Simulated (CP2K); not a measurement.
Consider norbornadiene at its PBE geometry (Å).

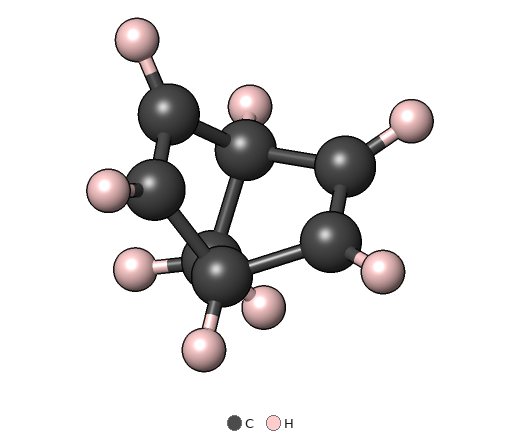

The molecule (carbon dark grey, hydrogen pink).

```xyz
15

C    -0.1972    0.1034    1.2757
C    -0.6312    0.9533    0.0411
C     0.7661    1.1921   -0.5692
C     1.4800    0.0756   -0.3676
C     0.5661   -0.9199    0.3782
C    -0.5897   -1.2855   -0.5773
C    -1.3030   -0.1686   -0.7784
H    -1.0456   -0.3417    1.8121
H     0.4615    0.6489    1.9642
H    -1.2368    1.8467    0.2218
H     1.0617    2.0904   -1.1057
H     2.4905   -0.1451   -0.7029
H     1.0679   -1.7580    0.8713
H    -0.7306   -2.2636   -1.0306
H    -2.1598   -0.0279   -1.4327
```

Method: CP2K XAS_TDP, all-electron GAPW, PBEh(45%), aug-cc-pVDZ, TDA, GW2X-corrected core level, no relativity.

Q: Predict the bright core excitations at the C K edge.

Leading lines: C1 288.58 eV, C2 290.05 eV and C3 286.66 eV. The leading line of an atom is its first one with 35 % of the strongest within 2.5 eV of its lowest line over the strength cut. Core ionisation energies at this level: C2 291.82, C3 291.37 and C1 291.56 eV.

The first six lines of each atom with a strength over 0.0015:

```tsv
atom	energy (eV)	states	strength, one atom	above the computed threshold
C1 (bonded to 2 C and 2 H)	288.58	1	0.0225	
	289.82	1	0.0074	
	290.44	1	0.0196	
	291.20	1	0.0026	
	291.86	1	0.0156	yes
	292.44	1	0.0022	yes
C2 (bonded to 3 C and H), 2 alike	290.05	1	0.0111	
	290.96	1	0.0047	
	291.08	1	0.0017	
	291.61	1	0.0025	
	291.75	1	0.0055	
	292.02	1	0.0165	yes
C3 (bonded to 2 C and H), 4 alike	286.66	1	0.0471	
	289.65	1	0.0078	
	290.02	1	0.0085	
	290.56	1	0.0017	
	290.62	1	0.0020	
	291.60	1	0.0027	yes
```

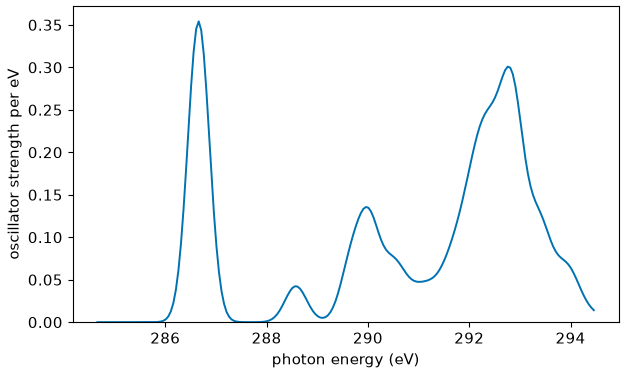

All atoms added, broadened by 0.5 eV.

Lines are vertical, at one geometry, with no vibrational structure. GW2X ionisation energies and lines can be off by 1 to 2 eV either way, and a good line position may hide errors that cancel. These values hold no scalar relativity, about 0.1 eV for C 1s. Rydberg lines, and the discretised continuum above threshold, depend on the basis and the box.

Cost of the run (CP2K, core-level spectrum, PBEh(45%), all-electron, C7H8, 15 atoms, basis aug-cc-pVDZ): 74 s of wall time on 4 threads of Intel Xeon Platinum 8259CL at 2.50GHz (Skylake/Cascade Lake), shared host.

[Banner, clock and machine lines of the logs are left out without a mark of their own.]

[Logs are printed without paths, hosts, clocks, repeated set-up lines and the standing remarks that a program may print on its own settings, such as how far it seeks lower states.]

[Hosts, paths, dates, database ids (printed as entryN), source tags and the programs' standing remarks are cut or masked in the printed files.]
